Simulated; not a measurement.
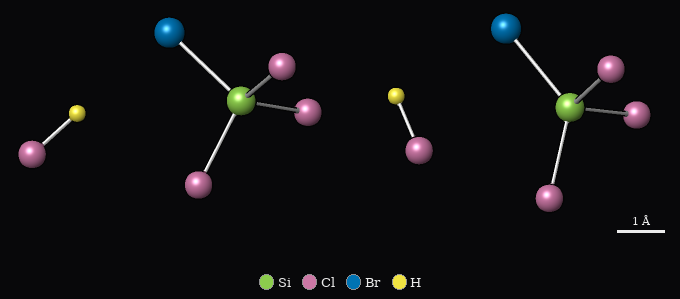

Two geometries of SiHBrCl4, drawn at one scale. One is the start of a relaxation, the other its converged end. Style: ball-and-stick. Shown at a tilt.

Level of theory: RKS PBE-D4/def2-SVP. (no spin polarisation; force threshold 0.03 eV/Å; at most 50 steps)

> Which of the two is the end point?

The left one is the relaxed one. The run was meant to prepare an end point of a later path (reaction) calculation, from a guessed geometry; whether the relaxed structure still is that end point isn't judged here. The atom that moves furthest after the best rigid fit is a Cl atom (1.02 Å). By element the largest moves are Cl 1.02 Å, H 0.61 Å, Si 0.28 Å, Br 0.12 Å. Among the contacts that change: Br–Cl 3.231 → 3.924 Å, Cl–Cl 3.064 → 3.701 Å, Br–Si 2.291 → 2.229 Å, Cl–H 1.338 → 1.302 Å. Bond angles that change, for instance: Cl–Si–Br 130.4° → 109.2°, Cl–Si–Br 103.3° → 109.0°, Cl–Si–Cl 104.9° → 109.9°. The energy falls by 0.546 eV in 11 accepted moves (12 points after the start). Largest force component: 1.1 eV/Å at the start, 0.016 eV/Å at the end. The line search rejected the trial step at point 10 of the run, counted from 0.

Limits of the set-up: the start holds two separate molecules, 2.8 Å apart at their closest, whose relative position is a soft coordinate.

Timing: the PBE-D4/def2-SVP relaxation behind this (7 atoms in its input) needed 11 s (wall time) on 4 threads of Intel Xeon 6975P-C (Granite Rapids), with a peak memory of 0.23 GiB. Launch command: `dft run input.yaml --threads 4 --pin off --max-ram 5120MiB --backend cpu --events-out ev --progress --plain --runs-dir out`. The host was shared, and the program was a development build.
